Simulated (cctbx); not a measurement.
# Structure factors of Na₂IrCl₆: free atoms against the crystal

Na₂IrCl₆ (space group Fm3̄m, No. 225); a = 9.639 Å. Static structure factors of the conventional cell, from a PBE density from GPAW (a 450 eV cutoff and 4 × 4 × 4 k-points), are set against those of free spherical atoms at the same places. The geometry is the one relaxed with PBE. The right panel gives the relative changes of the structure factors for X-rays and for electrons, without the weakest reflections.

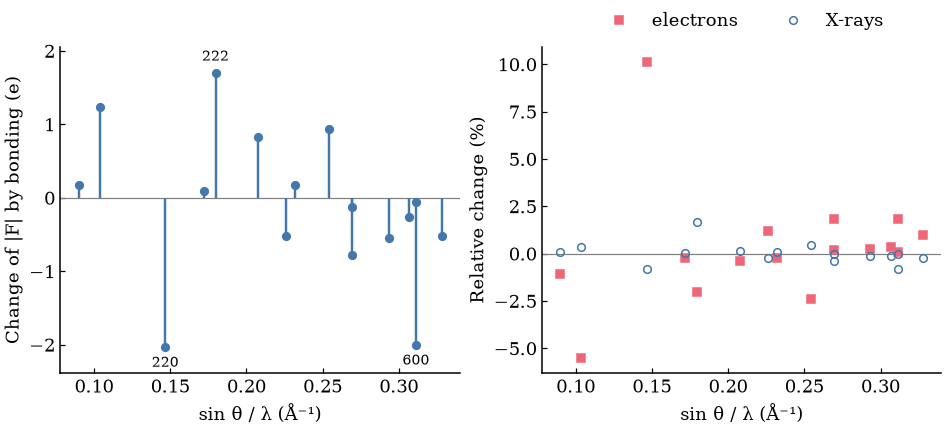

Among the reflections shown the largest change is on 220: |F| goes from 241.36 to 239.32 e, a change of −0.8 %. Electrons feel the nuclei and the electrons together, and at low angles the two nearly cancel, so the same change of density weighs more: for electrons the structure factor of 220 changes by 10.1 %, for X-rays by −0.8 %.

```
reflection  d (Å)  free atoms (e)  crystal (e)  change (e)
       111  5.565          313.62       313.79       0.171
       200  4.820          334.40       335.64       1.236
       220  3.408          241.36       239.32      −2.034
       311  2.906          264.06       264.16       0.097
       222  2.783          103.47       105.16       1.698
       400  2.410          604.65       605.48       0.828
       331  2.211          229.21       228.69      −0.527
       420  2.155          275.30       275.47       0.169
```

The run says nothing on whether this crystal structure is the stable one.

Values given without a source come from calculations.

Wall times in the study that this comes from, which may hold more runs than are used here (Na2IrCl6), on shared hosts:

| program | run | level | atoms | k-mesh | cutoff | hardware | wall time |
| --- | --- | --- | --- | --- | --- | --- | --- |
| GPAW | SCF and density | PBE | 9 | 4×4×4 | 450 eV | 4 MPI ranks of Arm Neoverse V2 | 17 s |
| cctbx | structure factors | – | – | – | – | 1 thread of Arm Neoverse V2 | 0.29 s |

Each time is that of one step. Some steps read the files of earlier runs, which need not all be listed here.
